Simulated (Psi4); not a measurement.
**Cl2: single-point calculation**

Cl2, computed with CCSD(T)/aug-cc-pVDZ, RHF (Psi4 1.11).

The geometry comes from this level: PBE0-D4/def2-TZVP.

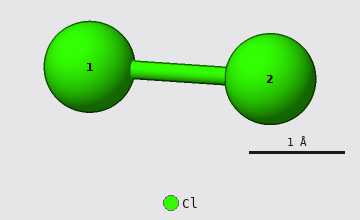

The input geometry (ball-and-stick view, seen at a tilt; atoms are numbered from 1 in the order of the input).

## Summary

| quantity | value |
| --- | --- |
| outcome | converged |
| total energy | −919.293138 hartree |
| SCF energy | −918.965902 hartree |
| MP2 energy | −919.258603 hartree |
| CCSD energy | −919.283857 hartree |
| correlation energy | −0.327236 hartree |
| (T) correction | −0.009281 hartree |
| basis functions | 54 |
| T1 diagnostic | 0.009 |
| HOMO of the SCF reference | −12.13 eV |
| LUMO of the SCF reference | 0.60 eV |
| hardware | 1 thread of Intel Xeon (Granite Rapids), 16 GiB of memory available, shared host |
| wall time | 5.1 s |
| peak memory | 0.28 GiB |

## Input (cl2.py)
```python
import psi4

psi4.set_memory('1600 MB')
psi4.set_num_threads(1)
psi4.core.set_output_file('output.dat', False)

molecule = psi4.geometry("""
Cl     0.845690    -0.281600     0.433600
Cl    -0.845690     0.281600    -0.433600
symmetry c1
""")

psi4.set_options({
    'basis': 'aug-cc-pVDZ',
    'reference': 'rhf',
    'puream': True,
    'scf_type': 'pk',
    'num_frozen_docc': 10,
})

result, w = psi4.energy("ccsd(t)", return_wfn=True)
print('E =', round(result, 9))
```

Launch command:
```bash
python cl2.py
```

## What the program printed
```
=> Loading Basis Set <=

    Name: AUG-CC-PVDZ
    Role: ORBITAL
    Keyword: BASIS

         ---------------------------------------------------------
                                   SCF
                              RHF Reference
                        1 Threads,   1525 MiB Core
         ---------------------------------------------------------

  ==> Geometry <==

    Molecular point group: c1
    Full point group: D_inf_h

    Geometry (in Angstrom), charge = 0, multiplicity = 1:

       Center              X                  Y                   Z               Mass
    ------------   -----------------  -----------------  -----------------  -----------------
         CL           0.991210924123    -0.000000000000    -0.000000000000    34.968852682000
         CL          -0.991210924123     0.000000000000     0.000000000000    34.968852682000

  Running in c1 symmetry.

  Rotational constants: A = ************  B =      0.24533  C =      0.24533 [cm^-1]
  Rotational constants: A = ************  B =   7354.84730  C =   7354.84730 [MHz]
  Nuclear repulsion =   77.144132576525436

  Charge       = 0
  Multiplicity = 1
  Electrons    = 34
  Nalpha       = 17
  Nbeta        = 17

  ==> Algorithm <==

  SCF Algorithm Type is PK.
  DIIS enabled.
  MOM disabled.
  Fractional occupation disabled.
  Guess Type is SAD.
  Energy threshold   = 1.00e-08
  Density threshold  = 1.00e-08
  Integral threshold = 1.00e-12

  ==> Primary Basis <==

  Basis Set: AUG-CC-PVDZ
    Blend: AUG-CC-PVDZ
    Number of shells: 22
    Number of basis functions: 54
    Number of Cartesian functions: 58
    Spherical Harmonics?: true
    Max angular momentum: 2

  ==> Integral Setup <==

  Using in-core PK algorithm.
   Calculation information:
      Number of atoms:                   2
      Number of AO shells:              22
      Number of primitives:            106
      Number of atomic orbitals:        58
      Number of basis functions:        54

      Integral cutoff                 1.00e-12
      Number of threads:                 1

  Performing in-core PK
  Using 2206710 doubles for integral storage.
  We computed 32126 shell quartets total.
  Whereas there are 32131 unique shell quartets.

  ==> DiskJK: Disk-Based J/K Matrices <==

    J tasked:                  Yes
    K tasked:                  Yes
    wK tasked:                  No
    Memory [MiB]:             1144
    Schwarz Cutoff:          1E-12

  Minimum eigenvalue in the overlap matrix is 2.8709850705E-03.
  Reciprocal condition number of the overlap matrix is 7.2783554935E-04.
    Using symmetric orthogonalization.

  ==> Pre-Iterations <==

  SCF Guess: Superposition of Atomic Densities via on-the-fly atomic UHF (no occupation information).

   -------------------------
    Irrep   Nso     Nmo
   -------------------------
     A         54      54
   -------------------------
    Total      54      54
   -------------------------

  ==> Iterations <==

                        Total Energy        Delta E     RMS |[F,P]|

   @RHF iter SAD:  -918.84441503589778   -9.18844e+02   0.00000e+00
   @RHF iter   1:  -918.95196310821541   -1.07548e-01   2.68938e-03 ADIIS/DIIS
   @RHF iter   2:  -918.96407636425681   -1.21133e-02   1.00111e-03 ADIIS/DIIS
   @RHF iter   3:  -918.96573901082252   -1.66265e-03   2.07817e-04 ADIIS/DIIS
   @RHF iter   4:  -918.96589707985424   -1.58069e-04   3.49997e-05 DIIS
   @RHF iter   5:  -918.96590183347837   -4.75362e-06   4.73913e-06 DIIS
   @RHF iter   6:  -918.96590189896358   -6.54852e-08   5.38100e-07 DIIS
   @RHF iter   7:  -918.96590189982135   -8.57767e-10   4.48064e-08 DIIS
   @RHF iter   8:  -918.96590189982908   -7.73070e-12   5.68341e-09 DIIS
  Energy and wave function converged.

  ==> Post-Iterations <==

    Orbital Energies [Eh]
    ---------------------

    Doubly Occupied:

       1A   -104.898222     2A   -104.898221     3A    -10.622379
       4A    -10.622276     5A     -8.090641     6A     -8.090393
       7A     -8.085280     8A     -8.085280     9A     -8.085267
      10A     -8.085267    11A     -1.227456    12A     -1.018302
      13A     -0.601917    14A     -0.572621    15A     -0.572621
      16A     -0.445597    17A     -0.445597

    Virtual:

      18A      0.022204    19A      0.121261    20A      0.123384
      21A      0.132608    22A      0.132608    23A      0.157314
      24A      0.162314    25A      0.162314    26A      0.297188
      27A      0.394086    28A      0.394086    29A      0.401550
      30A      0.401550    31A      0.523405    32A      0.535127
      33A      0.535127    34A      0.688277    35A      0.688277
      36A      0.709372    37A      0.871712    38A      0.871712
      39A      0.961366    40A      0.991220    41A      0.991220
      42A      1.038437    43A      1.180266    44A      1.319805
      45A      1.335585    46A      1.335585    47A      1.343842
      48A      1.343842    49A      1.394221    50A      1.394221
      51A      1.460165    52A      1.460165    53A      1.577134
      54A      1.853518

    Final Occupation by Irrep:
              A
    DOCC [    17 ]
    NA   [    17 ]
    NB   [    17 ]

  @RHF Final Energy:  -918.96590189982908

   => Energetics <=

    Nuclear Repulsion Energy =             77.1441325765254362
    One-Electron Energy =               -1423.3253961670097851
    Two-Electron Energy =                 427.2153616906553566
    Total Energy =                       -918.9659018998290776

Computation Completed

Properties will be evaluated at   0.000000,   0.000000,   0.000000 [a0]

Properties computed using the SCF density matrix

 Multipole Moments:

 ------------------------------------------------------------------------------------
     Multipole            Electronic (a.u.)      Nuclear  (a.u.)        Total (a.u.)
 ------------------------------------------------------------------------------------

 L = 1.  Multiply by 2.5417464519 to convert [e a0] to [Debye]
 Dipole X            :         -0.0000000            0.0000000           -0.0000000
 Dipole Y            :          0.0000000            0.0000000            0.0000000
 Dipole Z            :         -0.0000000            0.0000000           -0.0000000
 Magnitude           :                                                    0.0000000

 ------------------------------------------------------------------------------------

	total time  =          2 seconds =       0.03 minutes
 MINTS: Wrapper to libmints.

   Calculation information:
      Number of threads:                 1
      Number of atoms:                   2
      Number of AO shells:              22
      Number of SO shells:              22
      Number of primitives:            106
      Number of atomic orbitals:        58
      Number of basis functions:        54

      Number of irreps:                  1
      Integral cutoff                 1.00e-12
      Number of functions per irrep: [  54 ]

 OEINTS: Overlap, kinetic, potential, dipole, and quadrupole integrals
         stored in file 35.

      Computing two-electron integrals...done
      Computed 274001 non-zero two-electron integrals.
        Stored in file 33.

	Wfn Parameters:
	--------------------
	Wavefunction         = CCSD_T
	Number of irreps     = 1
	Number of MOs        = 54
	Number of active MOs = 44
	AO-Basis             = NONE
	Semicanonical        = false
	Reference            = RHF
	Print Level          = 1

	IRREP	# MOs	# FZDC	# DOCC	# SOCC	# VIRT	# FZVR
	-----	-----	------	------	------	------	------
	 A	   54	    10	    7	    0	    37	    0
	Transforming integrals...
	IWL integrals will be deleted.
	(OO|OO)...
	Presorting SO-basis two-electron integrals.
	Sorting File: SO Ints (nn|nn) nbuckets = 1
	Constructing frozen core operators
	Starting first half-transformation.
	Sorting half-transformed integrals.
	First half integral transformation complete.
	Starting second half-transformation.
	Two-electron integral transformation complete.
	(OO|OV)...
	Starting second half-transformation.
	Two-electron integral transformation complete.
	(OO|VV)...
	Starting second half-transformation.
	Two-electron integral transformation complete.
	(OV|OO)...
	Starting first half-transformation.
	Sorting half-transformed integrals.
	First half integral transformation complete.
	Starting second half-transformation.
	Two-electron integral transformation complete.
	(OV|OV)...
	Starting second half-transformation.
	Two-electron integral transformation complete.
	(OV|VV)...
	Starting second half-transformation.
	Two-electron integral transformation complete.
	(VV|OO)...
	Starting first half-transformation.
	Sorting half-transformed integrals.
	First half integral transformation complete.
	Starting second half-transformation.
	Two-electron integral transformation complete.
	(VV|OV)...
	Starting second half-transformation.
	Two-electron integral transformation complete.
	(VV|VV)...
	Starting second half-transformation.
	Two-electron integral transformation complete.
	Frozen core energy     =   -953.53853486925152

	Size of irrep 0 of <ab|cd> integrals:      1.874 (MW) /     14.993 (MB)
	Total:                                     1.874 (MW) /     14.993 (MB)

	Size of irrep 0 of <ia|bc> integrals:      0.355 (MW) /      2.837 (MB)
	Total:                                     0.355 (MW) /      2.837 (MB)

	Size of irrep 0 of tijab amplitudes:       0.067 (MW) /      0.537 (MB)
	Total:                                     0.067 (MW) /      0.537 (MB)

	Nuclear Rep. energy          =     77.14413257652544
	SCF energy                   =   -918.96590189982908
	One-electron energy          =    -75.37477854357996
	Two-electron energy          =     32.80327893647805
	Reference energy             =   -918.96590189982794

	total time  =          0 seconds =       0.00 minutes
            **************************
            *                        *
            *        CCENERGY        *
            *                        *
            **************************

    Nuclear Rep. energy (wfn)     =   77.144132576525436
    SCF energy          (wfn)     = -918.965901899829078
    Reference energy    (file100) = -918.965901899827941

    Input parameters:
    -----------------
    Wave function   =     CCSD_T
    Reference wfn   =     RHF
    Brueckner       =     No
    Memory (Mbytes) =     1600.0
    Maxiter         =     50
    R_Convergence   =     1.0e-07
    E_Convergence   =     1.0e-06
    Restart         =     Yes
    DIIS            =     Yes
    AO Basis        =     NONE
    ABCD            =     NEW
    Cache Level     =     2
    Cache Type      =     LOW
    Print Level     =     1
    Num. of threads =     1
    # Amps to Print =     10
    Print MP2 Amps? =     No
    Analyze T2 Amps =     No
    Print Pair Ener =     No
    Local CC        =     No
    SCS-MP2         =     False
    SCSN-MP2        =     False
    SCS-CCSD        =     False

MP2 correlation energy -0.2927011019831190
                Solving CC Amplitude Equations
                ------------------------------
  Iter             Energy              RMS        T1Diag      D1Diag    New D1Diag    D2Diag
  ----     ---------------------    ---------   ----------  ----------  ----------   --------
     0        -0.292701101983119    0.000e+00    0.000000    0.000000    0.000000    0.144609
     1        -0.310230988484684    4.867e-02    0.006637    0.016459    0.016459    0.154026
     2        -0.317244606818986    1.628e-02    0.007906    0.020101    0.020101    0.166167
     3        -0.317948358685552    4.523e-03    0.008667    0.021971    0.021971    0.169105
     4        -0.317959623620546    1.320e-03    0.008765    0.022260    0.022260    0.170057
     5        -0.317955975053853    4.160e-04    0.008771    0.022300    0.022300    0.170227
     6        -0.317953792830239    1.530e-04    0.008768    0.022295    0.022295    0.170250
     7        -0.317954665215069    4.642e-05    0.008766    0.022290    0.022290    0.170250
     8        -0.317955025408726    1.330e-05    0.008766    0.022289    0.022289    0.170249
     9        -0.317954891411505    3.605e-06    0.008766    0.022288    0.022288    0.170248
    10        -0.317954879603841    1.182e-06    0.008766    0.022288    0.022288    0.170247
    11        -0.317954897185266    3.825e-07    0.008766    0.022288    0.022288    0.170247
    12        -0.317954905649881    1.321e-07    0.008766    0.022288    0.022288    0.170247
    13        -0.317954906567040    3.102e-08    0.008766    0.022288    0.022288    0.170247

    Iterations converged.

    Largest TIA Amplitudes:
              2  13         0.0152051329
              2  25        -0.0120161953
              3  11        -0.0102348592
              4  12        -0.0102348592
              1  18        -0.0085091136
              2  24         0.0081806892
              3   3         0.0078888050
              4   4         0.0078888050
              2   5        -0.0068173294
              1  35         0.0055818616

    Largest TIjAb Amplitudes:
      2   2   0   0        -0.0696092001
      2   2   0   1         0.0466664042
      2   2   1   0         0.0466664042
      2   2   1   1        -0.0329407483
      5   5  11  11        -0.0247180115
      6   6  12  12        -0.0247180115
      5   5   0   0        -0.0243904694
      6   6   0   0        -0.0243904694
      2   5   0  11         0.0242127601
      2   6   0  12         0.0242127601

    SCF energy       (wfn)                    = -918.965901899829078
    Reference energy (file100)                = -918.965901899827941

    Opposite-spin MP2 correlation energy      =   -0.215071235126681
    Same-spin MP2 correlation energy          =   -0.077629866856438
    Singles MP2 correlation energy            =   -0.000000000000000
    MP2 correlation energy                    =   -0.292701101983119
      * MP2 total energy                      = -919.258603001811025

    Opposite-spin CCSD correlation energy     =   -0.244731472218387
    Same-spin CCSD correlation energy         =   -0.073223434348653
    Singles CCSD correlation energy           =    0.000000000000000
    CCSD correlation energy                   =   -0.317954906567040
      * CCSD total energy                     = -919.283856806394965

            **************************
            *                        *
            *        CCTRIPLES       *
            *                        *
            **************************

    Wave function   =    CCSD_T
    Reference wfn   =      RHF

    Nuclear Rep. energy (wfn)                =   77.144132576525436
    SCF energy          (wfn)                = -918.965901899829078
    Reference energy    (file100)            = -918.965901899827941
    CCSD energy         (file100)            =   -0.317954906567040
    Total CCSD energy   (file100)            = -919.283856806394965

    Number of ijk index combinations:               84
    Approx. words needed per explicit thread:          202612
    Number of threads for explicit ijk threading:    1

    MKL num_threads set to 1 for explicit threading.

    (T) energy                                =   -0.009280852851373
      * CCSD(T) total energy                  = -919.293137659246327
```

## Standard output
```
E = -919.293137659
```

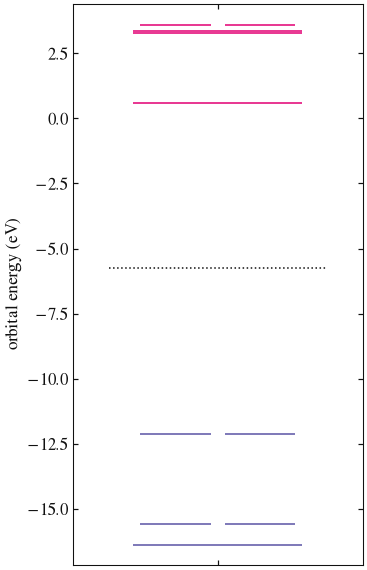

Orbital energies near the frontier (SCF reference); the dotted line parts filled from empty levels, and levels within 0.02 eV of each other stand side by side. Highest filled −12.13 eV, lowest empty 0.60 eV, 12.73 eV apart.
